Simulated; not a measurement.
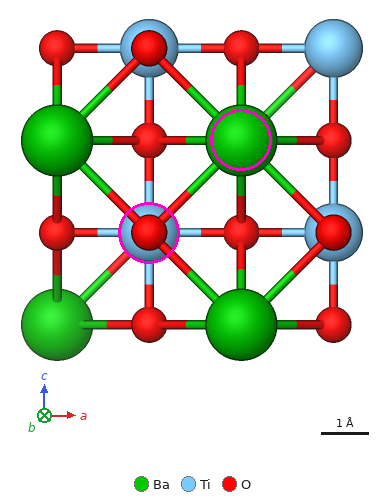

Perfect BaTiO₃. Style: ball-and-stick. Shown: the atoms within 5.0 Å of one point, along the b axis.

Method: DFT, PBEsol, PAW, plane waves. Settings: plane-wave cutoff 420 eV; k-point mesh 1 × 1 × 1; mesh shifted by (0.25, 0.25, 0.25); collinear spin. Fermi-Dirac smearing of 0.01 eV. A uniform background neutralises the charged cell. The axes drawn are those of the host's conventional cell.

A barium atom is replaced by cadmium and a titanium atom is taken out (a vacancy), the two sites 3.4 Å apart at the ringed places, in charge state −1. The supercell has 40 sites, and the atoms are relaxed at the host's cell.

Question: How do the neighbours respond?

Answer: In the host the Ba atom has 12 O at 2.81 Å; the Cd atom ends with 5 O at 2.25 to 2.56 Å. Around the empty Ti site the host had 6 O at 1.99 Å; after relaxation the nearest atoms are 6 O at 2.06 to 2.17 Å. Of the host's atoms, an oxygen atom moves furthest from its site, by 0.19 Å. The Cd atom itself moves 0.71 Å from where it was put. The cell's net moment is 3.00 μB.

The relaxed defect, seen from the same direction:

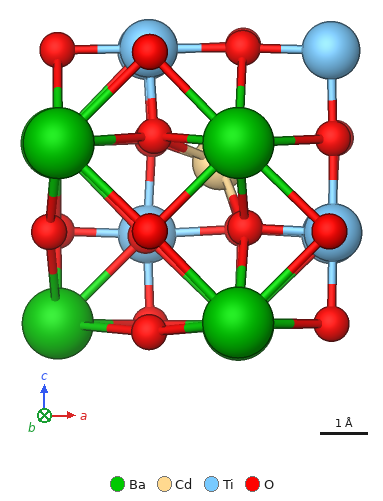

Limits of the set-up: the periodic images lie only 7.9 Å apart, so the values are limited by the cell's size; the cell is charged, on a uniform background, and energies carry no finite-size correction.

Time and hardware: the PBEsol relaxation behind this (39 atoms in its input) needed 1.8 min of wall time on one NVIDIA H100 GPU, with 2 threads of AMD EPYC 7R13. Launch command: `dft run in.yaml --threads 2 --pin off --max-ram 19000MiB --runs-dir r --events-out ev --progress --plain --backend cuda --devices 0, --max-vram 18GiB`. The machine was shared, and the program was a development build.
